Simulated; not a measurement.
**Energy and gradient calculation, with input and output: C4H8S2**

- system: C4H8S2 (1,3-dithiane), SMILES C1CSCSC1
- method: HF/aug-cc-pVDZ, RHF

A bond length was changed on purpose from its optimised value. Figures and captions count atoms from 1; the log counts them from 0 in places.

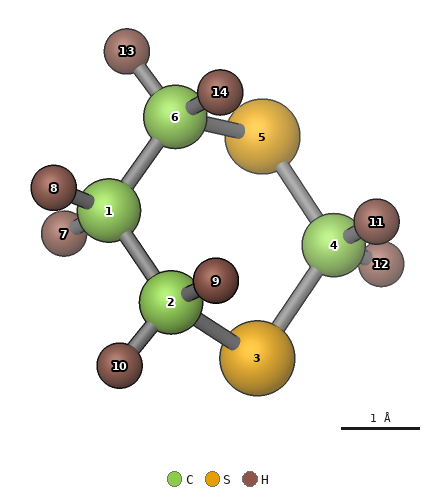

Figure 1. The structure (ball-and-stick view, seen at a tilt; atoms are numbered from 1 in the order of the input). Bond lengths as drawn: C–C 1.52 Å, C–H 0.93 to 1.10 Å and C–S 1.80 Å.

**Input file**
```yaml
crystal:
  periodic: [false, false, false]
  atoms:
    - {symbol: C, position_ang: [1.113495, 0.009178, -0.269343]}
    - {symbol: C, position_ang: [0.272995, 1.274278, -0.243273]}
    - {symbol: S, position_ang: [-1.269795, 1.157798, -1.172093]}
    - {symbol: C, position_ang: [-2.001795, -0.235002, -0.301233]}
    - {symbol: S, position_ang: [-1.049455, -1.759352, -0.360573]}
    - {symbol: C, position_ang: [0.457295, -1.165642, 0.435487]}
    - {symbol: H, position_ang: [1.338235, -0.261782, -1.304353]}
    - {symbol: H, position_ang: [2.066095, 0.220518, 0.231697]}
    - {symbol: H, position_ang: [0.046565, 1.563838, 0.788787]}
    - {symbol: H, position_ang: [0.814405, 2.104638, -0.700983]}
    - {symbol: H, position_ang: [-2.197935, 0.039548, 0.738957]}
    - {symbol: H, position_ang: [-2.814020, -0.410640, -0.712050]}
    - {symbol: H, position_ang: [1.126575, -2.028212, 0.448737]}
    - {symbol: H, position_ang: [0.233585, -0.912192, 1.477587]}
basis:
  gaussian: {orbitals: aug-cc-pVDZ}
hamiltonian: {xc: hf}
output: {forces: true}
```

Hardware: 4 threads of Arm Neoverse V2, 24 GiB of memory available, shared host.

Launched with:
```bash
dft run in.yaml --threads 4 --pin off --max-ram 12180MiB --events-out events.jsonl --progress --plain --runs-dir runs
```

**Output**
```
Functional definition: HF
  name "HF"
  exchange = exact_x
  correlation = 0
2184 factors; integrals over basis functions are off by at most 9.3e-4 eV
mean field evaluation 1: about -25879.0715 eV, gradient 3.6e1 eV
mean field evaluation 2: about -25879.0898 eV, gradient 3.6e1 eV
mean field evaluation 4: about -25882.9683 eV, gradient 5.0e0 eV
mean field evaluation 8: about -25883.0602 eV, gradient 2.2e-4 eV
mean field -25883.06022850 eV, -951.1849192289 hartree, gradient 1.7e-5 eV, S^2 0.000000; 0 other end points of the search recorded, 0 dependent functions left out
the calculation of the forces begins
reference -25883.06022850 eV, -951.1849192289 hartree; 32, 32 occupied and 186, 186 virtual orbitals, 2184 factors
Total energy: -25883.06022850 eV, -951.1849192289 hartree
Atom 0 at     1.113495     0.009178    -0.269343 Å, force     0.353890    -0.032688    -0.213655 eV/Å
Atom 1 at     0.272995     1.274278    -0.243273 Å, force     0.252133     0.529955     0.199383 eV/Å
Atom 2 at    -1.269795     1.157798    -1.172093 Å, force    -0.098961     0.221694    -0.243123 eV/Å
Atom 3 at    -2.001795    -0.235002    -0.301233 Å, force     7.440258     1.771537     4.348030 eV/Å
Atom 4 at    -1.049455    -1.759352    -0.360573 Å, force    -0.057426    -0.326319    -0.090634 eV/Å
Atom 5 at     0.457295    -1.165642     0.435487 Å, force     0.315625    -0.311427     0.433319 eV/Å
Atom 6 at     1.338235    -0.261782    -1.304353 Å, force     0.001434     0.036723     0.131448 eV/Å
Atom 7 at     2.066095     0.220518     0.231697 Å, force    -0.109444    -0.019017    -0.038623 eV/Å
Atom 8 at     0.046565     1.563838     0.788787 Å, force     0.035550    -0.032109    -0.146891 eV/Å
Atom 9 at     0.814405     2.104638    -0.700983 Å, force     0.001631    -0.109639     0.073404 eV/Å
Atom 10 at    -2.197935     0.039548     0.738957 Å, force     0.123963    -0.023551    -0.118422 eV/Å
Atom 11 at    -2.814020    -0.410640    -0.712050 Å, force    -8.278385    -1.792879    -4.197086 eV/Å
Atom 12 at     1.126575    -2.028212     0.448737 Å, force    -0.016662     0.131001     0.006499 eV/Å
Atom 13 at     0.233585    -0.912192     1.477587 Å, force     0.036393    -0.043283    -0.143650 eV/Å
Dipole moment:     0.304471     0.128011     0.377479 e Å
```

**Key numbers**

```tsv
quantity	value
outcome	converged
total energy	−951.184919 hartree
basis functions	218
largest force	9.453 eV/Å
SCF solution under orbital rotations	stable
dipole moment	2.41 D
wall time	4.2 s (CPU time 15 s)
peak memory	0.82 GiB
```
